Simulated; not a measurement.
# Ti4CN3: one candidate structure

Aim: relax Ti4CN3 from this start, VCu3S4 type (P-43m, No. 215), and see where it ends.

Program: an electronic-structure code. Level of theory: DFT PBE, scalar-relativistic, plane waves, PAW. These are calculated values, not measurements.

### 1 The system as given

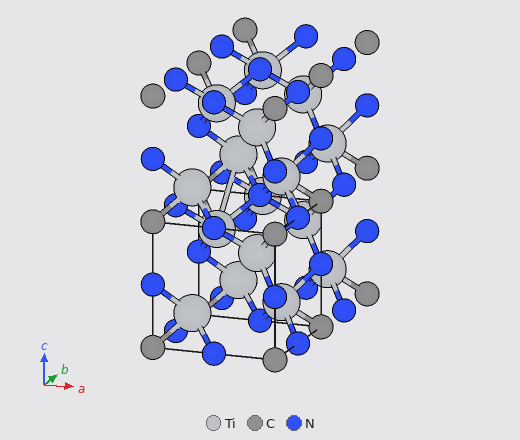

The starting structure, seen slightly off an axis (titanium light grey, carbon grey, nitrogen blue). 1×2×2 cells are drawn. Atoms on the faces are drawn again on the opposite ones.

Structure file:

```cif
data_structure
_symmetry_space_group_name_H-M 'P 1'
_symmetry_Int_Tables_number 1
_cell_length_a 4.3648
_cell_length_b 4.3648
_cell_length_c 4.3648
_cell_angle_alpha 90.000
_cell_angle_beta 90.000
_cell_angle_gamma 90.000
_cell_volume 83.16
loop_
_atom_site_label
_atom_site_type_symbol
_atom_site_fract_x
_atom_site_fract_y
_atom_site_fract_z
_atom_site_occupancy
Ti1 Ti 0.23500 0.23500 0.23500 1
Ti2 Ti 0.23500 0.76500 0.76500 1
Ti3 Ti 0.76500 0.76500 0.23500 1
Ti4 Ti 0.76500 0.23500 0.76500 1
C1 C 0.00000 0.00000 0.00000 1
N1 N 0.50000 0.00000 0.00000 1
N2 N 0.00000 0.50000 0.00000 1
N3 N 0.00000 0.00000 0.50000 1
```

### 2 A first look at the start

input.yaml

```yaml
crystal:
  lattice:
    - [4.3648314911, 0.0, 0.0]
    - [0.0, 4.3648314911, 0.0]
    - [0.0, 0.0, 4.3648314911]
  atoms:
    - { symbol: Ti, position: [0.235, 0.235, 0.235], spin: 1.0 }
    - { symbol: Ti, position: [0.235, 0.765, 0.765], spin: 1.0 }
    - { symbol: Ti, position: [0.765, 0.765, 0.235], spin: 1.0 }
    - { symbol: Ti, position: [0.765, 0.235, 0.765], spin: 1.0 }
    - { symbol: C, position: [0.0, 0.0, 0.0] }
    - { symbol: "N", position: [0.5, 0.0, 0.0] }
    - { symbol: "N", position: [0.0, 0.5, 0.0] }
    - { symbol: "N", position: [0.0, 0.0, 0.5] }
basis:
  ecutwfc: 420
kpoints:
  mp_grid: { grid: [4, 4, 4] }
hamiltonian:
  xc: pbe
scf:
  occupations: { method: gaussian, width: 0.1 }
  lower_state_search: "off"
output:
  forces: true
  stress: true
  eigenvalues: true
  populations: true
magnetization:
  spin_polarized: true
```

Run with:

```bash
$ dft run input.yaml --threads 1 --pin off --max-ram 2560MiB --backend cpu --events-out ev --progress --plain --runs-dir out
```

What it wrote (excerpt; [...] marks lines left out):

```text
Warning: RAYON_NUM_THREADS=1 ignored (pool sized by the plan → 1); use --threads N
[...]
Pseudopotentials: kind: paw
Pseudopotential: Ti, paw, valence charge 12, recommended cutoff 420 eV (normal), Ti.paw
Pseudopotential: C, paw, valence charge 4, recommended cutoff 420 eV (normal), C.paw
Pseudopotential: N, paw, valence charge 5, recommended cutoff 420 eV (normal), N.paw
Functional definition: PBE
[...]
Crystal: 8 atoms, lattice volume = 83.158 Å³
Basis set: ecut = 420 eV, 1647 PW (Γ), exchange–correlation on 60×60×60 points (8 copies of the dense FFT grid, shifted against one another)
Bands: 44, of which v1, the nominal top of the filled ones, is band 34 counted from 1 (33 counted from 0)
Symmetry: 24 space group operations
[...]
  atom   6  N     -0.00000000    -0.00000000     0.00000000
  atom   7  N     -0.00000000     0.00000000    -0.00000000
  atom   8  N     -0.00000000    -0.00000000     0.00000000
[...]
--- Stress (GPa, compression-positive) ---
       70.978249       0.000000      -0.000000
       -0.000000      70.978249       0.000000
        0.000000       0.000000      70.978249
  P = ⅓ Tr σ = 70.9782 GPa (709.782 kbar)
--- Band table (eV; the first three rows and the last of 20) ---
[...]
--- Löwdin populations: 8 sites ---
  site symbol       q [e]    m [muB]
     0     Ti     11.4095     0.0054
     1     Ti     11.4095     0.0054
     2     Ti     11.4095     0.0054
     3     Ti     11.4095     0.0054
     4      C      4.2482     0.0005
     5      N      5.5987     0.0006
     6      N      5.5987     0.0006
     7      N      5.5987     0.0006
  spilling = 0.004740 (of n_electrons = 67.000000)
```

Run time: 19 s. Hardware: 1 thread of Arm Neoverse V2, shared host; peak memory 0.34 GiB.

By site:

| atom | Löwdin electrons |
| --- | --- |
| Ti1 | 11.41 |
| Ti2 | 11.41 |
| Ti3 | 11.41 |
| Ti4 | 11.41 |
| C5 | 4.25 |
| N6 | 5.60 |
| N7 | 5.60 |
| N8 | 5.60 |

The Löwdin counts miss 0.32 of the 67 electrons, which the atomic orbitals do not span, so they are no charges.

From the probe: pressure 71.0 GPa, largest force 3.64 eV/Å, gap on this mesh none (metal). Stress or forces are large, so a loose relaxation on a coarse mesh comes first.

(Part 1 of 3 ends here.)
